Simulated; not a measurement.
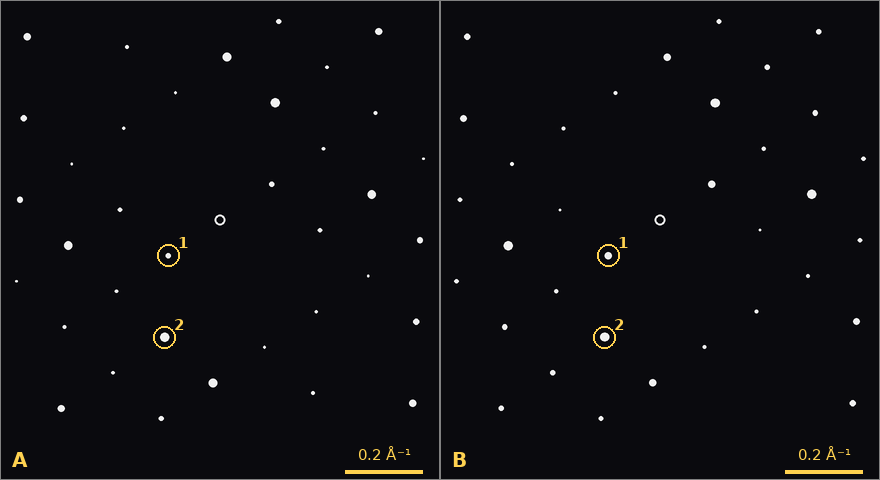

Kinematic electron diffraction patterns (120 kV, B = 0.5 Å², same scale) along [001] of the run's own cell, for the start and the end of one relaxation of K2BAs2 with DFT, PAW plane waves, r2scan. k mesh 4×4×4. The start is a generated model structure, and the relaxation ends in the nearest stationary point of its symmetry, not necessarily the ground state. Spot 1 is 0 -1 0 and spot 2 is 1 -1 0 in both.

Start structure:

```yaml
crystal:
  lattice:
    - [0.00000, 0.00000, 6.40388]
    - [6.49972, -3.43666, 3.20194]
    - [6.49972, 3.43666, -3.20194]
  atoms:
    - { symbol: K, position: [0.33700, 0.01860, 0.69260] }
    - { symbol: K, position: [0.66300, 0.98140, 0.30740] }
    - { symbol: K, position: [0.16300, 0.69260, 0.01860] }
    - { symbol: K, position: [0.83700, 0.30740, 0.98140] }
    - { symbol: B, position: [0.25000, 0.50000, 0.50000] }
    - { symbol: B, position: [0.75000, 0.50000, 0.50000] }
    - { symbol: As, position: [0.32690, 0.77610, 0.42990] }
    - { symbol: As, position: [0.67310, 0.22390, 0.57010] }
    - { symbol: As, position: [0.17310, 0.42990, 0.77610] }
    - { symbol: As, position: [0.82690, 0.57010, 0.22390] }
```

Which pattern belongs to the start structure, and which to the relaxed one?

A is the start: its cell gives d(1) = 6.076 Å, d(2) = 2.949 Å and an angle of 30.2°. The spot positions hardly differ, so the intensities decide: those computed from the start structure match A, and B is the relaxed structure.

Name reflections whose intensity changes strongly on relaxation.

1 -2 0 goes from 1.4 to 10 % of the strongest spot; 0 1 0 goes from 11 to 35 % of the strongest spot; 2 0 0 goes from 74 to 34 % of the strongest spot.

Summarise the relaxation behind the change.

The cell was held fixed; with the mean shift removed, the atoms moved by up to 0.33 Å relative to the cell; the space group stayed Ibam (No. 72); the free energy fell by 190 meV an atom.

The run behind this (10 atoms in its input) took 5.6 min on 2 threads of Arm Neoverse N1, with a peak memory of 1.5 GiB. Launch command: `dft run input.yaml --threads 2 --pin off --max-ram 2560MiB --backend cpu --events-out ev --progress --plain --runs-dir out`. The host was shared, and the program was a development build.
